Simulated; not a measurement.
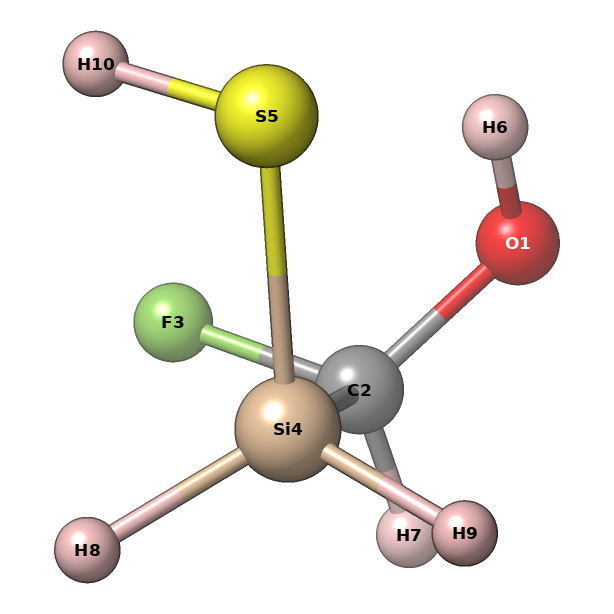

C2 lies behind Si4. The molecule seen a little off the Si4–C2 bond, Si4 in front. Atoms fade into the background with distance from the viewer. The computed structure is the end point of a PBE0-D4/def2-TZVP optimisation. No frequency run is at hand to confirm it as a minimum.

### What is the torsion angle S5–Si4–C2–F3? The sign is positive where the front bond must turn clockwise to cover the back bond.

−76°, synclinal (gauche). The bonds about Si4–C2 are staggered.

The PBE0-D4/def2-TZVP relaxation behind this (10 atoms in its input) took 30 s of wall time on 4 threads of Arm Neoverse V2. The host was shared, and the program was a development build.
